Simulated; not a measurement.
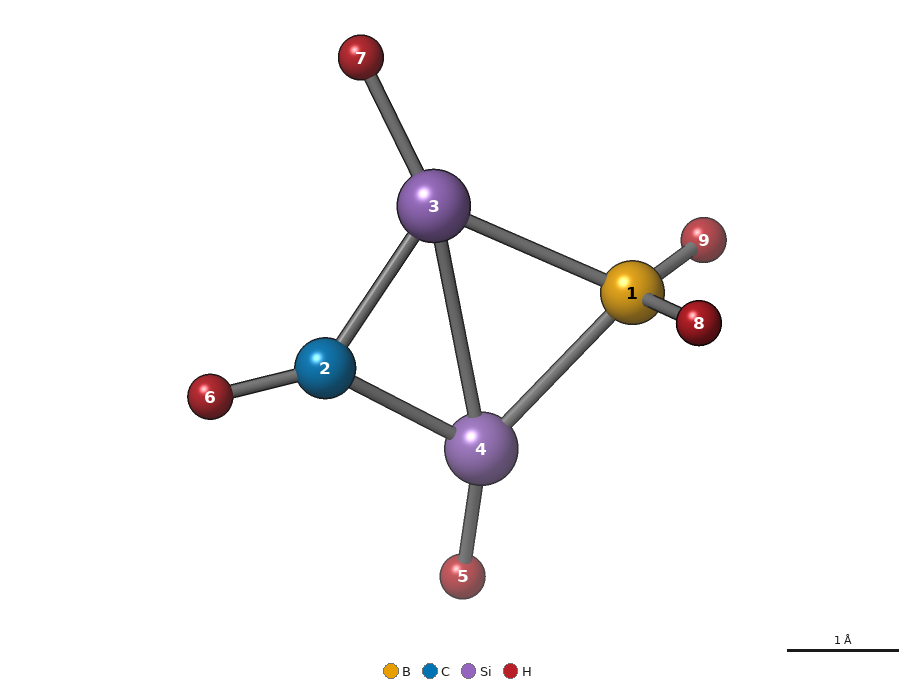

Orthographic view. Distant atoms are faded towards the background colour. The computed structure is the end point of a PBE0-D4/def2-TZVP optimisation. No frequency run is at hand to confirm it as a minimum.

Give the geometry as a Z-matrix, atoms in numerical order, with these reference atoms: 2 to 1; 3 to 2, 1; 4 to 2, 3, 1; 5 to 4, 2, 3; 6 to 2, 3, 1; 7 to 3, 2, 6; 8 to 1, 3, 7; 9 to 1, 8, 3.

```
B  
C    1   2.887
Si   2   1.769   1    43.4
Si   2   1.769   3    85.3   1   -13.1
H    4   1.498   2   120.1   3  -153.9
H    2   1.081   3   136.6   1   179.5
H    3   1.498   2   120.1   6   -13.6
H    1   1.206   3   110.6   7   102.9
H    1   1.201   8   116.5   3   140.4
```

Cost: the PBE0-D4/def2-TZVP run behind this (9 atoms in its input) took 81 s of wall time on 2 threads of AMD EPYC 7571. The host was shared with other jobs. The program was a development build.
